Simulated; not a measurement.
## Run report: Si, single-point calculation

- system: Si (4 atoms in the cell)
- method: DFT, PBE, all-electron LAPW

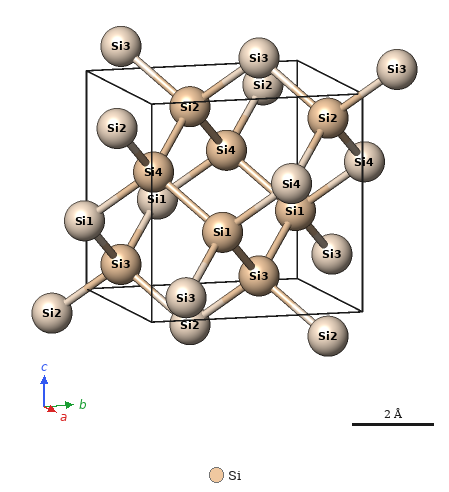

Fig. 1: The input geometry (ball-and-stick view of the cell 2 times as large as that of the calculation, set on its symmetry axes, seen slightly off an axis; neighbours outside the cell are drawn fainter; atoms are numbered from 1 in the order of the input).

Input file
```yaml
crystal:
  lattice:
    - [-2.7354715901, 2.7354715901, 0.0]
    - [0.0, 0.0, 5.4709431802]
    - [2.7354715901, 2.7354715901, 0.0]
  atoms:
    - { symbol: Si, position: [0.5, 0.375, 0.25] }
    - { symbol: Si, position: [0.0, 0.875, 0.75] }
    - { symbol: Si, position: [0.0, 0.125, 0.25] }
    - { symbol: Si, position: [0.5, 0.625, 0.75] }
kpoints:
  mp_grid: { grid: [8, 6, 8] }
scf:
  occupations: { method: fermi_dirac, width: 0.02 }
  mixing_beta: 0.3
  max_iter: 75
hamiltonian:
  xc: pbe
  pseudopotentials: { kind: all_electron, lapw: { basis_error: 0.001 } }
output:
  forces: true
  stress: true
  eigenvalues: true
```

Hardware: 1 thread of Intel Xeon (Granite Rapids), 64 GiB of memory available, shared host.

Run as:
```bash
dft run input.yaml --threads 1 --pin off --max-ram 3584MiB --backend cpu --events-out ev --progress --plain --runs-dir out
```

Log
```
Error: YAML parse error: error: line 15 column 3: unknown field `mixing_beta`, expected one of max_iter, algorithm, n_extra_bands, self_checks, convergence, lower_state_search, omitted_lower_state_checks, lower_solution_reach, mixing, occupations, eigensolver, initial_density, exx
  --> <input>:15:3
   |
13 | scf:
14 |   occupations: { method: fermi_dirac, width: 0.02 }
15 |   mixing_beta: 0.3
   |   ^ unknown field `mixing_beta`, expected one of max_iter, algorithm, n_extra_bands, self_checks, convergence, lower_state_search, omitted_lower_state_checks, lower_solution_reach, mixing, occupations, eigensolver, initial_density, exx
16 |   max_iter: 75
17 | hamiltonian:
   |
```

Outcome

| quantity | value |
| --- | --- |
| outcome | refused by the program |
| space group (tolerance 0.01 Å) | Fd-3m (227) |

What went wrong

This input holds a deliberate fault: a keyword of another program (`scf.mixing_beta`). The program refused the input: “YAML parse error: error: line 15 column 3: unknown field `mixing_beta`, expected one of max_iter, algorithm, n_extra_bands, self_checks, convergence, lower_state_search, omitted_lower_state_checks, lower_solution_reach, mixing, occupations, eigensolver, initial_density, exx --> <input>:15:3 | 13 | scf: 14 | …”

Run time: the run behind this (4 atoms in its input) lasted 0.02 s of wall time on one thread of Intel Xeon 6975P-C (Granite Rapids). The machine was shared, so the time is rough. The program was a development build.
